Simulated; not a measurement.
Single-point calculation of GaN

GaN (slab, 2 atoms in the cell), computed with DFT PBEsol, scalar-relativistic, plane waves, PAW, no spin polarisation.

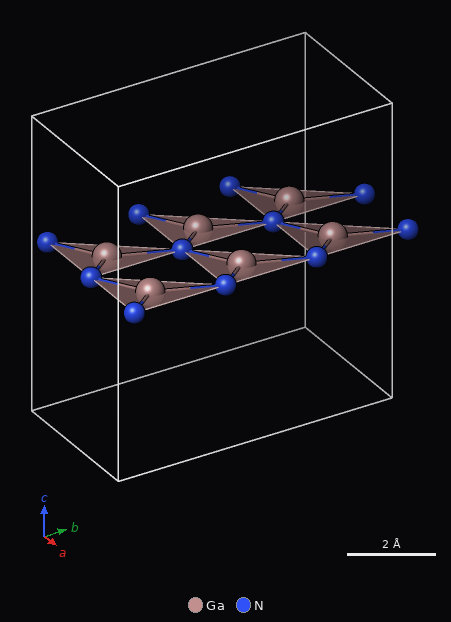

Fig. 1: The input geometry (polyhedral view of the 2 × 3 repeat of the cell, with the vacuum cut short, seen slightly off an axis; polyhedra are completed across the faces of the cell). An atom can appear more than once, as a periodic image.

Input file:
```yaml
crystal:
  lattice:
    - [3.142287, 0.0, 0.0]
    - [-1.571143, 2.7213, 0.0]
    - [0.0, 0.0, 18.0]
  atoms:
    - { symbol: Ga, position: [0.33333333, 0.66666667, 0.5] }
    - { symbol: "N", position: [0.66666667, 0.33333333, 0.5] }
  periodic: [true, true, false]
basis:
  ecutwfc: 420
kpoints:
  mp_grid: { grid: [6, 6, 1] }
hamiltonian:
  xc: pbesol
scf:
  occupations: { method: gaussian, width: 0.1 }
output:
  forces: true
  stress: true
  eigenvalues: true
```

Launched with:
```bash
dft run input.yaml --threads 4 --pin off --max-ram 11264MiB --backend cpu --events-out ev --progress --plain --runs-dir out
```

Log:
```
Warning: crystal.periodic: the lattice vector that does not repeat stood 0.000° off the slab's normal, 18.000 Å along it as the deck builds it. The run solves the slab on a vector along the normal, 23.800 Å long, with every atom where it was (on the deck's vector they left 18.00 Å outside them, and the widest stretch free of ions among them is 0.00 Å). A fractional position that the run reports is one of the run's cell, which starts as this one, and not of the deck's: it goes into a deck with that cell's vectors. The slab on that cell runs as it stands in a deck that lists each atom with its symbol and moment, types crystal.periodic and leaves out crystal.checkpoint, crystal.saddle_side, crystal.structure_sha256, crystal.space_group, crystal.setting, crystal.reduce_to_primitive, crystal.supercell, crystal.defects and each atom's wyckoff. Where those keys changed the vectors of the plane, lay the indices of each lattice_plane and lattice_line anew on these rows. Along the normal they count this vector already. An outside_sphere can name other atoms there (type this run's as sites). In the order of the run's atom list the slab is: crystal.lattice: [[3.142287, 0.0, 0.0], [-1.571143, 2.7213, 0.0], [0.0, -0.0, 23.8]]; position: [0.3333333300000001, 0.6666666700000001, 0.37815126050420167]; position: [0.66666667, 0.33333333, 0.37815126050420167];
crystal.periodic: the lattice vector that does not repeat stood 0.000° off the slab's normal, 18.000 Å along it as the deck builds it. The run solves the slab on a vector along the normal, 23.800 Å long, with every atom where it was (on the deck's vector they left 18.00 Å outside them, and the widest stretch free of ions among them is 0.00 Å). A fractional position that the run reports is one of the run's cell, which starts as this one, and not of the deck's: it goes into a deck with that cell's vectors. The slab on that cell runs as it stands in a deck that lists each atom with its symbol and moment, types crystal.periodic and leaves out crystal.checkpoint, crystal.saddle_side, crystal.structure_sha256, crystal.space_group, crystal.setting, crystal.reduce_to_primitive, crystal.supercell, crystal.defects and each atom's wyckoff. Where those keys changed the vectors of the plane, lay the indices of each lattice_plane and lattice_line anew on these rows. Along the normal they count this vector already. An outside_sphere can name other atoms there (type this run's as sites). In the order of the run's atom list the slab is: crystal.lattice: [[3.142287, 0.0, 0.0], [-1.571143, 2.7213, 0.0], [0.0, -0.0, 23.8]]; position: [0.3333333300000001, 0.6666666700000001, 0.37815126050420167]; position: [0.66666667, 0.33333333, 0.37815126050420167];
Engine: dft, x86_64-unknown-linux-gnu
Pseudopotentials: kind: paw
Pseudopotential: Ga, paw, valence charge 13, recommended cutoff 420 eV (normal), Ga.paw
Pseudopotential: N, paw, valence charge 5, recommended cutoff 420 eV (normal), N.paw
Functional definition: PBEsol
  exchange = pbesol_x
  correlation = pbesol_c
Crystal: 2 atoms, lattice volume = 203.516 Å³
Basis set: ecut = 420 eV, 3931 PW (Γ), exchange–correlation on 48×48×320 points (8 copies of the dense FFT grid, shifted against one another)
Bands: 13, of which v1, the nominal top of the filled ones, is band 9 counted from 1 (8 counted from 0)
Symmetry: 12 space group operations
Space group: P-6m2 (ITA 187), of the structure as read, at distance tolerance 5.9e-5 Å
k-points: 7 of 36 (time reversal used)
Non-local potential: Ga, projectors of the file, l = 0: 2, l = 1: 2, l = 2: 3, l = 3: 1
Non-local potential: N, projectors of the file, l = 0: 2, l = 1: 2, l = 2: 1
PAW form: soft (Blöchl's): semilocal exchange-correlation on the pseudo side does not see the compensation charge
PAW frozen core: Ga, regenerated for the run's functional, and the local potential with it (the file was generated under x = pbe(κ = 0.804, μ = 0.2195149727645171), c = pbe(β = 0.06672455060314922))
PAW frozen core: N, regenerated for the run's functional, and the local potential with it (the file was generated under x = pbe(κ = 0.804, μ = 0.2195149727645171), c = pbe(β = 0.06672455060314922))
PAW one-centre angular grid: Ga, 590 points (default); XC on 64 Gauss nodes
PAW one-centre angular grid: N, 110 points (default); XC on 64 Gauss nodes
Initial density: superposition of atomic densities (neutral atoms: chi_scale 0, normalization atom), corrected by the library's trained network
Initial wavefunctions: pseudopotential atomic-orbital guess
Functional: x = pbesol(κ = 0.804, μ = 0.12345679012345678), c = pbesol(β = 0.046)
SCF iter   1: F=—  HF=-4121.945152 eV  |F-HF|=—  |Δ(HF+E_count)|=         —  Δρ=4.95e-3  dr2=4.88e-2  ethr=1.77e-3  ⟨swp⟩=7.6  Hψ=656  notcnv=0
preconditioner: auto → none  [insulator: Δε(μ)=2.378 eV  Ē_g=16.145 eV  σ=0.100 eV  W_gap=1.00  n_scr=12 (ndim 8)  ℏωp=11.0 eV  f_vac=0.819  D(μ)=0.00/eV (n_scr^D=0)  ε∞_Penn≈1.5]
SCF iter   2: F=—  HF=-4121.938713 eV  |F-HF|=—  |Δ(HF+E_count)|=   6.44e-3  Δρ=2.83e-3  dr2=1.76e-2  ethr=2.71e-4  ⟨swp⟩=2.7  Hψ=235  notcnv=0
SCF iter   3: F=—  HF=-4121.934494 eV  |F-HF|=—  |Δ(HF+E_count)|=   4.22e-3  Δρ=5.27e-4  dr2=4.22e-4  ethr=9.79e-5  ⟨swp⟩=2.9  Hψ=159  notcnv=0
SCF iter   4: F=—  HF=-4121.934860 eV  |F-HF|=—  |Δ(HF+E_count)|=   3.66e-4  Δρ=1.58e-4  dr2=3.68e-5  ethr=2.34e-6  ⟨swp⟩=3.1  Hψ=190  notcnv=0
SCF iter   5: F=—  HF=-4121.934836 eV  |F-HF|=—  |Δ(HF+E_count)|=   2.39e-5  Δρ=3.44e-5  dr2=1.65e-6  ethr=2.05e-7  ⟨swp⟩=2.9  Hψ=187  notcnv=0
SCF iter   6: F=—  HF=-4121.934841 eV  |F-HF|=—  |Δ(HF+E_count)|=   5.30e-6  Δρ=1.80e-5  dr2=4.10e-7  ethr=9.16e-9  ⟨swp⟩=2.4  Hψ=165  notcnv=0
SCF iter   7: F=-4121.934842 eV  HF=-4121.934842 eV  |F-HF|=1.88e-8  |Δ(HF+E_count)|=   3.10e-7  Δρ=5.39e-6  dr2=3.44e-8  ethr=5.56e-10  ⟨swp⟩=9.3  Hψ=646  notcnv=0
SCF 1 converged in 7 iterations: F = -4121.934842 eV  dr2 = 3.44e-8
  greatest PAW one-centre occupation: 0.996 electrons in one spin orbital (limit 2), on the Ga atom at site 0 (counted from 0), in its partial waves of l = 2
```

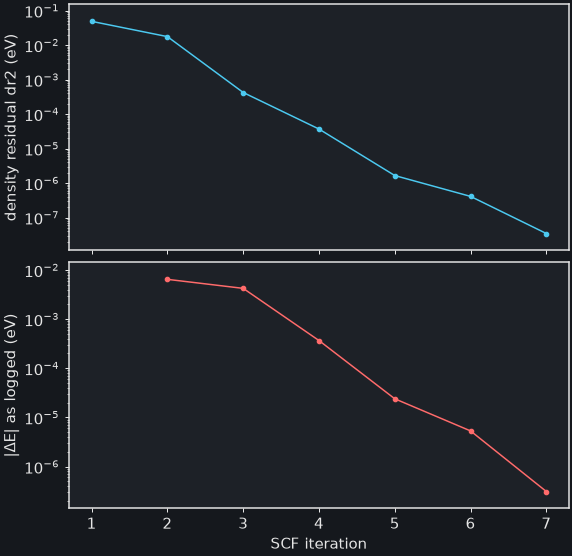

Fig. 2: Convergence of the self-consistent field: density residual dr2 and size of the energy change against the SCF iteration. The residual falls at every step.

```
SCF converged after 7 iterations
Free energy (F): -4121.934842 eV
Harris-Foulkes:  -4121.934842 eV  (|F-HF|=1.88e-8)
Internal energy: -4121.934842 eV  (E = F + TS)
E sigma→0 (E₀):  -4121.934842 eV
Fermi energy:    -4.099352 eV
--- Per-component energies (eV) ---
  E_band       = -270.292175
  E_kinetic    = 246.346660
  E_local      = -20592.706936  (includes V_loc(G=0)·N_el)
  E_nonlocal   = 474.174012
  E_hartree    = 10084.016927
  E_xc         = -127.267763
  E_vxc        = -133.083489  (∫ρ·V_xc dr)
  E_paw        = -2073.742830  (= ΣΔE_a)
  E_vpaw       = -433.052065  (= ΣTr[D̂ρ^β])
  E_aug_tail   = -0.000083  (compensation charges beyond the density's cutoff)
  E_ewald      = 7866.354094
  E_core_change = 0.891077  (= ΣΔE_core)
  E_smearing   = -0.000000  (= −TS)
  E_closure    = 0.000000  (closes the sum)
  Σ components = -4121.934842   (vs F -4121.934842, Δ=0.00e0)
--- Forces (eV/Å), atoms counted from 1 ---
  atom   1  Ga    -0.00000000    -0.00000000     0.00000000
  atom   2  N      0.00000000     0.00000000    -0.00000000
  max |Σ_I F_I| component: 1.85e-16 eV/Å
--- 2D stress c σ (N/m, compression-positive) ---
        2.834712      -0.000000       0.000000
       -0.000000       2.834712       0.000000
        0.000000       0.000000       0.000000
  P = ½ c Tr σ = 2.8347 N/m
--- Band table (eV; the first three rows and the last of 7) ---
  k-point 0: bands = ["-20.9041", "-18.7337", "-18.7337", "-18.3777", "-18.3777", "-17.7074", "-8.1772", "-5.5142", "-5.5142", "-2.8294", "-0.4465 (-0.4507°)", "-0.0283", "0.6081"]
  k-point 1: bands = ["-20.6809", "-18.7280", "-18.6448", "-18.4173", "-18.3833", "-17.5665", "-7.7147", "-7.4118", "-6.0786", "-1.6570", "-0.0742 (-0.0756°)", "0.6387", "1.0639"]
  k-point 2: bands = ["-20.2962", "-18.6410", "-18.4928", "-18.4571", "-18.3944", "-17.0513", "-10.1926", "-7.0552", "-6.5571", "-0.2304", "0.0978", "2.0225", "2.3771"]
  k-point 6: bands = ["-20.0537", "-18.6256", "-18.5075", "-18.4420", "-18.3637", "-16.0804", "-11.0323", "-9.8899", "-5.3720", "-0.1423", "2.5153", "3.6321", "4.2613"]
  ° read free of the cell's end (the report's vacuum.weakly_bound_levels)
```

Key numbers:

- outcome: converged
- electrons treated: 18
- free energy: −4121.9348 eV
- Fermi energy: −4.099 eV
- gap on the k-point mesh: 2.54 eV
- largest force (length of the vector): under 0.001 eV/Å
- hardware: 4 threads of Intel Xeon @ 2.50GHz (Skylake/Cascade Lake), 32 GiB of memory available, shared host
- wall time: 1.3 s (CPU time 3.8 s)
- peak memory: 0.47 GiB
